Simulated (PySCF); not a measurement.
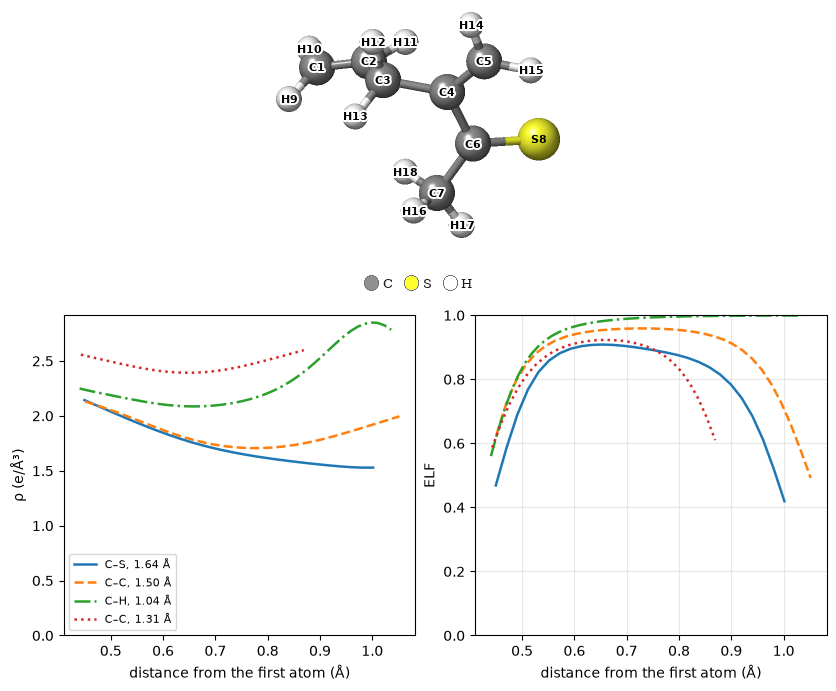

C7H10S (SMILES C=CCC(=C)C(C)=S). Electron density and ELF along straight lines between neighbouring atoms. The curves leave out the atomic cores. The structure is drawn too.

Geometry: GFN2-xTB, MD frame at 250 fs, 300 K.

Level of theory: PySCF, PBE0/pcSseg-1, SCF density, gas phase, non-relativistic.

Input

```
{"job": {"kind": "nmr", "xc": "PBE0", "basis": "pcSseg-1", "pop": false}, "charge": 0, "multiplicity": 1}
C     -1.962700     0.584800     1.817700
C     -1.059100    -0.275900     1.413400
C     -1.095100    -0.892300     0.022100
C      0.301900    -1.329000    -0.347300
C      0.666200    -2.613100    -0.549000
C      1.391100    -0.274600    -0.585100
C      1.075600     1.167700    -0.864500
S      2.943300    -0.620200    -0.204900
H     -2.497000     1.152700     1.101900
H     -1.928800     0.892600     2.857600
H     -0.223300    -0.620200     2.062800
H     -1.740900    -1.792900     0.132300
H     -1.613900    -0.268100    -0.790900
H     -0.013900    -3.429200    -0.428200
H      1.662300    -2.961800    -0.875800
H      0.438200     1.234500    -1.678500
H      1.934400     1.741100    -1.034200
H      0.505500     1.516100     0.075900
```

Command:

```sh
OMP_NUM_THREADS=1 python probes_run.py task.json out
```

Question: Compare the contacts.

Answer: C–S (1.64 Å): ρ is about 1.6 e/Å³ halfway; the ELF peaks at about 0.90 between the atoms; a covalent bond.
C–C (1.50 Å): the density is about 1.7 e/Å³ at the midpoint; the ELF peaks at about 0.95 between the atoms, as expected for localised, covalent bonding.
C–H (1.04 Å): the density is about 2.2 e/Å³ at the midpoint; the ELF climbs to about 1 towards the hydrogen, as it does in any bond to H (an ordinary covalent bond to hydrogen).
C–C (1.31 Å): ρ is about 2.4 e/Å³ halfway; the ELF peaks at about 0.90 between the atoms: a short, multiple covalent bond.

Run time: the PBE0/pcSseg-1 NMR shielding run behind this (18 atoms in its input) took 37 s of wall time on one thread of Arm Neoverse V1, with a peak memory of 0.93 GiB. The host was shared with other jobs.
